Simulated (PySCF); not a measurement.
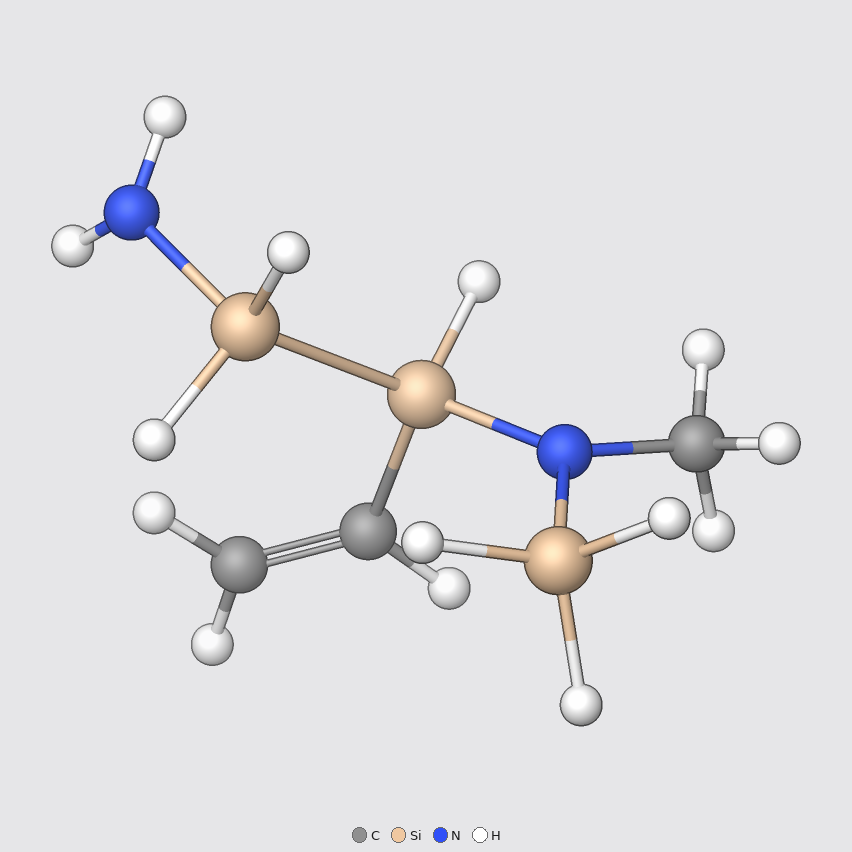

The geometry was computed by an optimisation with GFN2-xTB. No frequency run is at hand to confirm it as a minimum. Level of theory: PBE0/pcSseg-1, gas phase (PySCF 2.14.0).

What does the calculation give?

The species is C3H14N2Si3 (`C=C[Si@@H]([SiH2]N)N(C)[SiH3]`).
- dipole moment: 1.58 D
- HOMO energy (Kohn–Sham orbital): −6.55 eV
- LUMO energy (Kohn–Sham orbital): −0.58 eV
- HOMO–LUMO gap: 5.97 eV

The geometry is semi-empirical. Around Si such bond lengths and angles can be off by a tenth of an ångström or more and by several degrees, and values that hang on the shape move with them.

Run time: the PBE0/pcSseg-1 NMR shielding run behind this (22 atoms in its input) needed 1.9 min on one thread of Arm Neoverse N1, with a peak memory of 1.1 GiB. The host was shared with other jobs, which can slow a run.
